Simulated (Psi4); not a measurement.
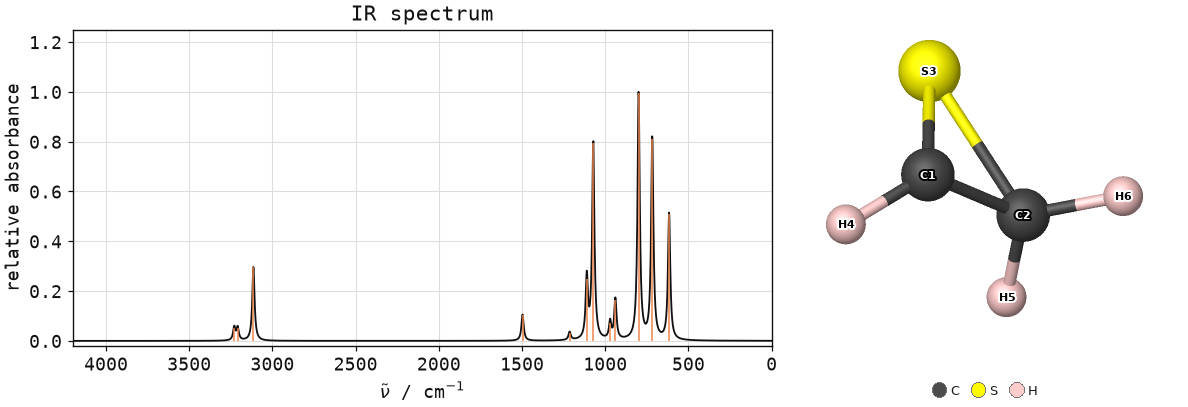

Infrared spectrum of C₂H₃S, SMILES [CH]1CS1, doublet. Unscaled harmonic wavenumbers and double-harmonic intensities, ωB97X-D/pcseg-1 (dispersion in the functional's name) with Psi4, at a geometry relaxed at this level, isolated molecule. Lorentzian lines of 16 cm⁻¹ full width. Close modes add up in the curve.

Q: Which lines are the most intense?

A: 799.6 cm⁻¹ (34.9 km/mol), 717.7 cm⁻¹ (28.4 km/mol) and 1072.2 cm⁻¹ (27.8 km/mol).

Q: List the modes.

A:
| cm⁻¹ | km/mol |
| --- | --- |
| 616.4 | 17.8 |
| 717.7 | 28.4 |
| 799.6 | 34.9 |
| 939.3 | 5.7 |
| 971.0 | 2.5 |
| 1072.2 | 27.8 |
| 1111.1 | 8.7 |
| 1214.3 | 1.1 |
| 1497.1 | 3.7 |
| 3114.5 | 10.4 |
| 3209.1 | 1.8 |
| 3229.7 | 1.9 |

Known limits of this run: double-zeta basis.

The Psi4 run behind this (6 atoms in its input) took 2.9 min of wall time on one thread of Intel Xeon 6975P-C (Granite Rapids). The host was shared, so the time is rough.
